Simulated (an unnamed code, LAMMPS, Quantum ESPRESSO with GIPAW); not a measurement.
# A simulated 11B 3Q-MAS spectrum of B16K2O25

The model is a borate glass of 43 atoms, B16K2O25, relaxed by DFT; shifts by GIPAW (PBE, against BF3·OEt2), field gradients by PAW. The triple-quantum MAS spectrum is simulated at 9.4 T (128.4 MHz, spin 3/2), sheared, with both axes in ppm so that δ_F1 = δ_iso − (10/17) δ_QIS and the centre of gravity δ_F2 = δ_iso + δ_QIS.

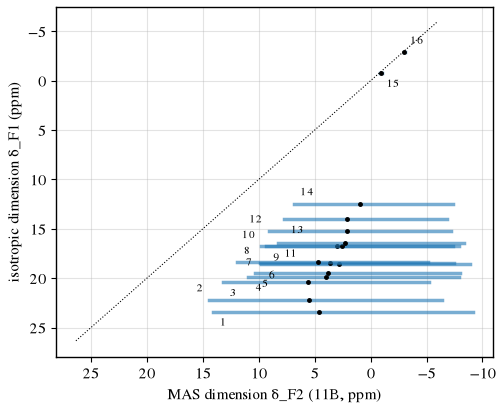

Each bar is the ridge of one atom, or of like atoms, drawn over its width; the dot is its centre of gravity, and the dotted line is δ_F1 = δ_F2.

```tsv
ridge	atoms	δ_F1 (ppm)	δ_F2 (ppm)
1	1	23.38	4.65
2	1	22.17	5.48
3	1	20.40	5.61
4	1	19.87	3.98
5	1	19.46	3.80
6	1	18.61	2.87
7	1	18.42	3.64
8	1	18.37	4.70
9	1	16.78	3.00
10	1	16.78	2.57
11	1	16.41	2.28
12	1	15.19	2.07
13	1	14.02	2.09
14	1	12.43	0.95
15	1	-0.79	-0.92
16	1	-2.90	-3.02
```

**Question.** Find δ_iso and P_Q for each ridge.

δ_iso = (17 δ_F1 + 10 δ_F2) / 27 and δ_QIS = (17/27)(δ_F2 − δ_F1) = −25000 (P_Q/ν0)² ppm, with P_Q = |C_Q| (1 + η²/3)^½.

```tsv
ridge	δ_iso (ppm)	P_Q (MHz)	surroundings in the model	mean bond (Å)	bridge angle (°)
1	16.4	2.79	B[3]	1.377	131
2	16.0	2.63	B[3]	1.381	124
3	14.9	2.48	B[3]	1.378	130
4	14.0	2.57	B[3]	1.375	133
5	13.7	2.55	B[3]	1.374	126
6	12.8	2.56	B[3]	1.374	137
7	12.9	2.48	B[3]	1.377	137
8	13.3	2.38	B[3]	1.376	134
9	11.7	2.39	B[3]	1.372	141
10	11.5	2.43	B[3]	1.377	136
11	11.2	2.42	B[3]	1.378	133
12	10.3	2.33	B[3]	1.377	140
13	9.6	2.23	B[3]	1.374	143
14	8.2	2.18	B[3]	1.375	141
15	-0.8	0.23	B[4]	1.479	127
16	-2.9	0.23	B[4]	1.480	138
```

The last columns come from the model and can't be read from the spectrum alone. By surroundings the 11B shifts are B[3]: 8.2 to 16.4; B[4]: -2.9 to -0.8 ppm. Over the 14 sites of class B[3], δ_iso falls with the mean bridging angle, by 0.33 ppm for each degree (correlation -0.79). A cell this small, quenched at 100 K/ps, samples local units but gives no reliable shares of them. Strain and the lack of motion tend to raise the couplings of tetrahedral and modifier sites above measured ones. The response used a single k-point, (¼, ¼, ¼). In tests on three oxide cells of about 25 atoms that left errors of 1 to 3.5 ppm on Si and Al, under 1 ppm on B, Li and H and 5 to 12 ppm on O (r.m.s., against a shifted 2×2×2 mesh); other nuclei were not tested. Spans missed by up to 10 ppm on Si and Al and by tens of ppm on O, so none are given for anions. The reference line of 11B has a scatter of 0.19 ppm.

Measured cost of this study's runs, whether or not they are used above (PBE, K2B16O25, 43 atoms), on shared hosts:

| program | run | k-mesh | cutoff | hardware | wall time |
| --- | --- | --- | --- | --- | --- |
| unnamed code | SCF and fields at the nuclei | 2×2×2 | 420 eV | 4 threads of Arm Neoverse V1 | 27 s |

Each time is that of one step. Some steps read the files of earlier runs, which need not all be listed here.

[Logs are printed without paths, hosts, clocks, repeated set-up lines and the standing remarks that a program may print on its own settings, such as how far it seeks lower states.]

[Hosts, paths, dates, database ids (printed as entryN), source tags and the programs' standing remarks are cut or masked in the printed files.]

[Where a shifted k mesh is named, it is that of the shielding runs; field gradients and relaxations by the unnamed code can have run on the unshifted mesh.]

[This study's Quantum ESPRESSO runs used a patched development version (8.0dev).]
